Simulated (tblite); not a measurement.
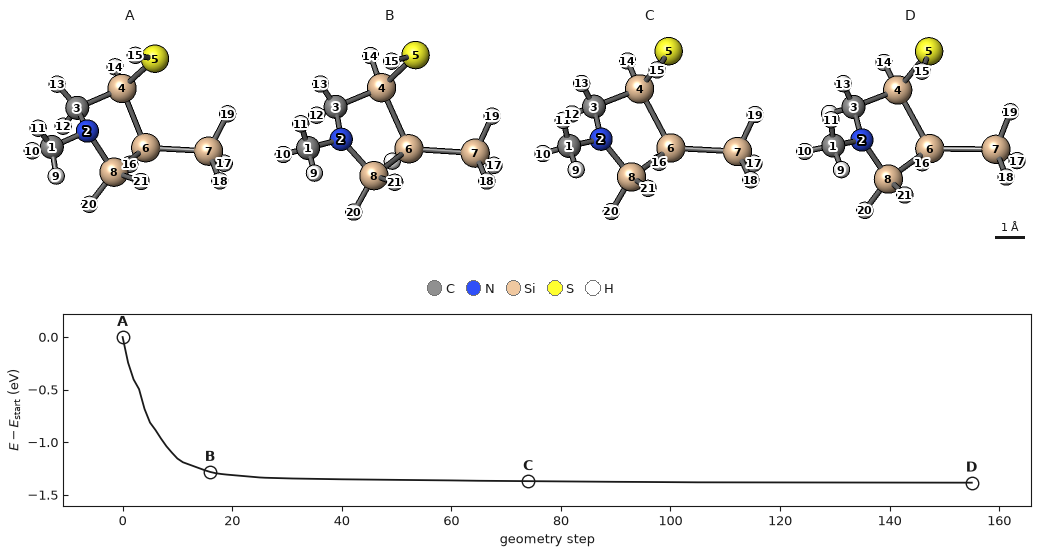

Frames of a relaxation of C2H13NSSi4, marked on the history of the run. A ball-and-stick model, seen from a free direction.

The calculation used GFN2-xTB geometry optimisation, gas phase (tblite). 

### What happens along the run?

The atom that moves furthest after the best rigid fit is H15 (0.79 Å). Largest moves by element: H 0.79 Å, S 0.51 Å, N 0.47 Å, Si 0.42 Å, C 0.21 Å. Some distances before and after: Si6–Si7 2.195 → 2.326 Å, Si6–Si8 2.238 → 2.331 Å, S5–H15 1.411 → 1.323 Å, Si4–Si6 2.254 → 2.334 Å. Bond angles that change, for instance: Si6–Si4–H14 112.8° → 131.9°, Si4–S5–H15 112.9° → 95.3°, C1–N2–Si8 104.4° → 118.9°. Groups turn about Si4–S5 by about 35°, C3–Si4 by about 25°. Over 155 geometry steps the energy falls by 1.383 eV. From step 0 to 16: H14 moves most (0.49 Å), energy −1.282 eV. From step 16 to 74: H15 moves most (0.36 Å), energy −0.088 eV. From step 74 to 155: H atoms move most (0.35 Å), energy −0.014 eV.

```
step  E − E(0), eV
   0        0.0000
   1       -0.2434
   2       -0.4023
   3       -0.4950
   4       -0.6829
   5       -0.8124
   6       -0.8832
   7       -0.9638
   8       -1.0377
   9       -1.0984
  10       -1.1541
  18       -1.3011
  25       -1.3339
  33       -1.3456
  41       -1.3521
  48       -1.3555
  56       -1.3592
  63       -1.3643
  71       -1.3686
  79       -1.3720
  86       -1.3744
  94       -1.3763
 102       -1.3797
 109       -1.3807
 117       -1.3811
 124       -1.3814
 132       -1.3822
 140       -1.3830
 147       -1.3833
 155       -1.3834
```

Run time: the GFN2-xTB geometry optimisation behind this (21 atoms in its input) took 3.5 s (wall time) on one thread of Arm Neoverse N1, with a peak memory of 0.18 GiB. The host was shared with other jobs.
